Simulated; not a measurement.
**AsCuH$_{4}$O (Cu(AsH3)(OH)): density, localisation and related maps**

Input file:

```
crystal:
  periodic: [false, false, false]
  atoms:
    - {symbol: Cu, position_ang: [-0.032250, 0.055750, -1.042699]}
    - {symbol: As, position_ang: [-0.060421, 0.078847, 1.199828]}
    - {symbol: H, position_ang: [1.236057, -0.034491, 1.991154]}
    - {symbol: H, position_ang: [-0.833689, -0.973744, 1.984557]}
    - {symbol: H, position_ang: [-0.614119, 1.291213, 1.935811]}
    - {symbol: O, position_ang: [-0.085691, 0.161549, -2.828804]}
    - {symbol: H, position_ang: [0.390122, -0.579124, -3.239836]}
basis:
  gaussian: {orbitals: def2-TZVP, initial_orbitals: start.molden}
hamiltonian: {xc: pbe0, dispersion: d4}
scf: {omitted_lower_state_checks: [starts]}
output: {orbitals: {seedname: orbitals}}
```

Launched as:

```sh
dft run in.yaml --threads 4 --pin off --events-out ev --progress --plain --max-ram 3916MiB
```

Geometry: PBE-D4/def2-TZVP.

The calculation used an electronic-structure code, RKS PBE0-D4/def2-TZVP.

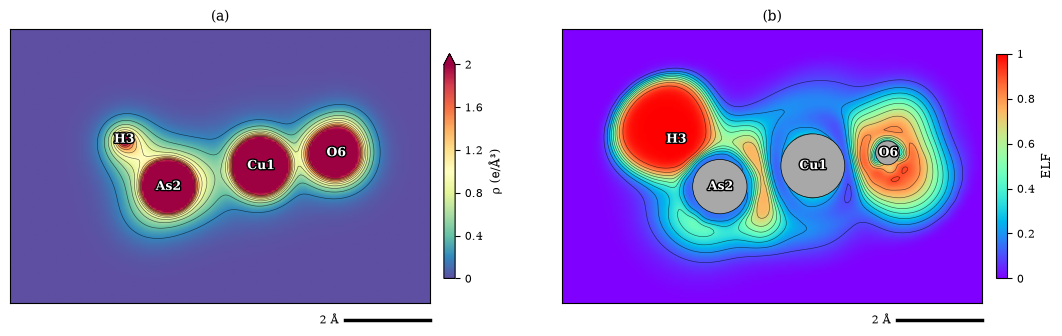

Figure 1. (a) electron density; (b) electron localisation function on the plane of atoms Cu1, As2 and H3. Grey discs cover the atomic cores in the ELF map.

Read the bonding off the picture.

- The plane passes through Cu, As, H and O nuclei.
- Cu–O (1.79 Å): ρ is about 0.86 e/Å³ halfway; the ELF peaks at about 0.85 in the valence shell of O, 0.6 Å from its nucleus, and is about 0.20 at the midpoint.
- Cu–As (2.24 Å): the density is about 0.6 e/Å³ at the midpoint; the ELF peaks at about 0.70 between the atoms.
- As–H (1.52 Å): ρ is about 1.2 e/Å³ halfway; the ELF climbs to about 1 towards the hydrogen, as it does in any bond to H.

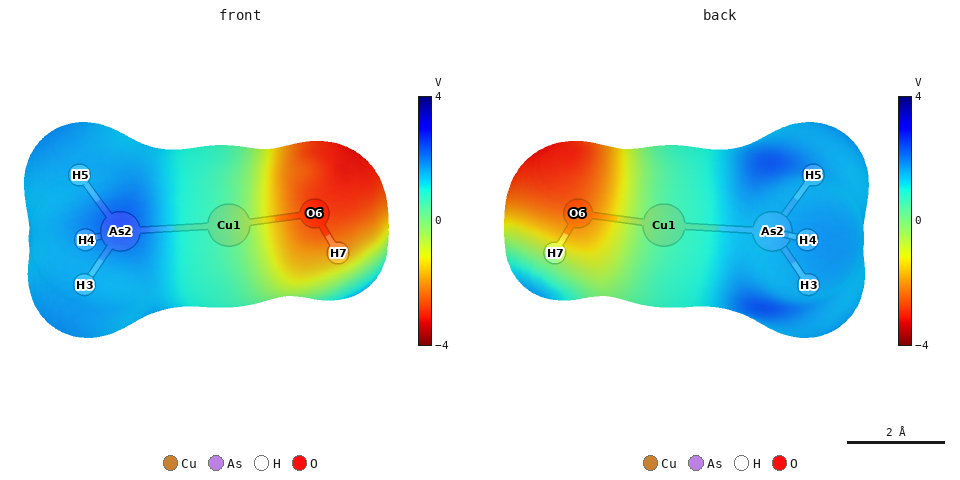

Figure 2. The molecular electrostatic potential painted on the density surface at 0.004 e/bohr³, seen from the front and from behind; the colour scale runs from red (negative) to blue (positive).

Where is the surface potential most negative and most positive?

The most negative region (about −3.2 V) lies over O6, the most positive (about +2.4 V) over As2. O6 is a likely acceptor of a hydrogen bond.

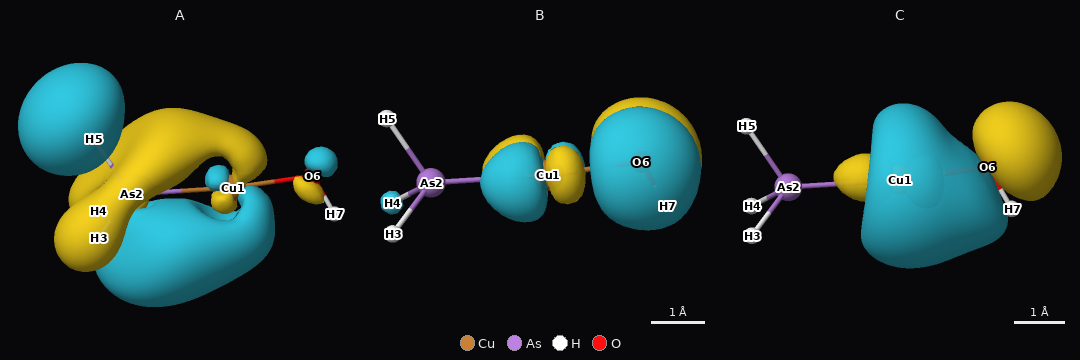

Figure 3. Three frontier orbitals at ±0.08 Å⁻³ᐟ² (yellow and cyan are the two phases), in no order.

Which picture is the HOMO−1, the HOMO and the LUMO?

C is the HOMO−1 (−6.49 eV). It lies mainly on Cu1 (about 55 %) and O6 (about 40 %). B is the HOMO (−6.18 eV). It lies mainly on O6 (about 70 %) and Cu1 (about 25 %). A is the LUMO (−0.67 eV). By Hirshfeld shares it lies mainly on As2 (about 50 %), H5 (about 20 %) and Cu1 (about 20 %).

What is the HOMO–LUMO gap?

5.51 eV between the orbital energies.

Cost: the PBE0-D4/def2-TZVP single point behind this (7 atoms in its input) took 2 s (wall time) on 4 threads of Arm Neoverse V2. The host was shared, and the program was a development build.
